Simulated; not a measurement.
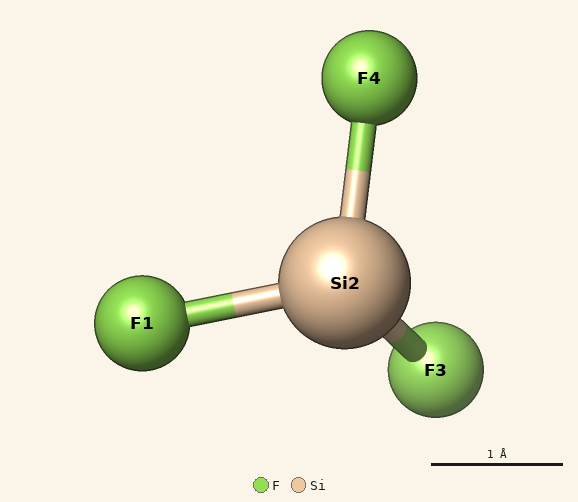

The view is orthographic, and the bar gives the scale. State: neutral, doublet. The geometry was computed by an optimisation with PBE0-D4/def2-TZVP. No frequency run is at hand to confirm it as a minimum.

Reconstruct the coordinates (Å) as seen: x to the right, y up, z towards the viewer, origin at the mean of the atomic positions.

```xyz
4
SiF3
F   -1.38  -0.46   0.28
Si   0.17  -0.15   0.36
F    0.86  -0.81  -0.89
F    0.35   1.42   0.25
```

Time and hardware: the PBE0-D4/def2-TZVP run behind this (4 atoms in its input) needed 15 s of wall time on 2 threads of Arm Neoverse V1. The host was shared, so the time is rough. The program was a development build.
